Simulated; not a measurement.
# In₂Te₂ monolayer: electron bands

In₂Te₂ monolayer; a = 4.305 Å in the plane. These bands were computed with PBE (a plane-wave cutoff of 420 eV and 12 × 12 × 1 k-points). Zero is the top of the valence band.

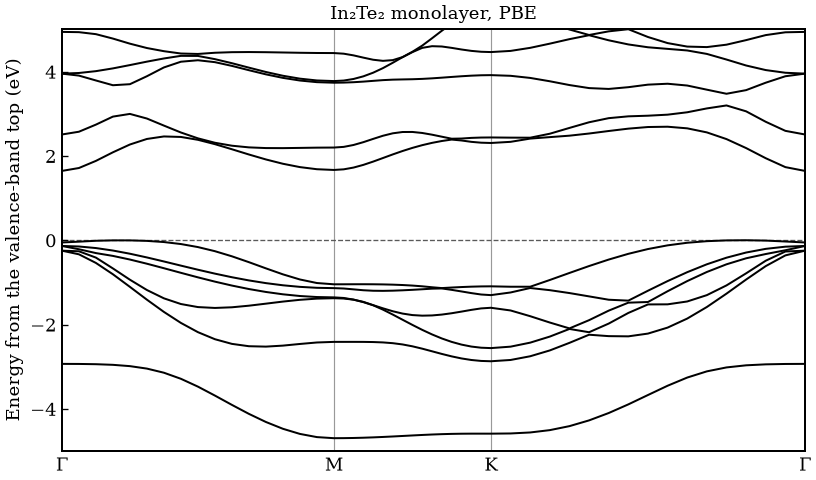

Along this path the valence-band top lies between Γ and K (about 19 % of the way from Γ) and the conduction-band bottom at Γ. The gap between them is 1.64 eV and indirect; the smallest vertical gap is 1.70 eV, at Γ. Another maximum, between Γ and M (about 19 % of the way from Γ), lies only 3 meV lower. The uppermost set of filled bands, six in number, spans 4.7 eV on these lines. PBE as a rule gives too small a gap, so the measured one is probably larger. Spin–orbit coupling is left out.

```
point  highest filled (eV)  lowest empty (eV)  difference (eV)
    Γ                −0.05               1.64             1.70
    M                −1.05               1.67             2.71
    K                −1.09               2.31             3.40
```

Measured cost: 13 s on 4 threads of Intel Xeon Platinum 8488C (Sapphire Rapids), shared host (SCF, bands and DOS, PBE-D4, InTe, 4 atoms, k-mesh 12×12×1, cutoff 420 eV).
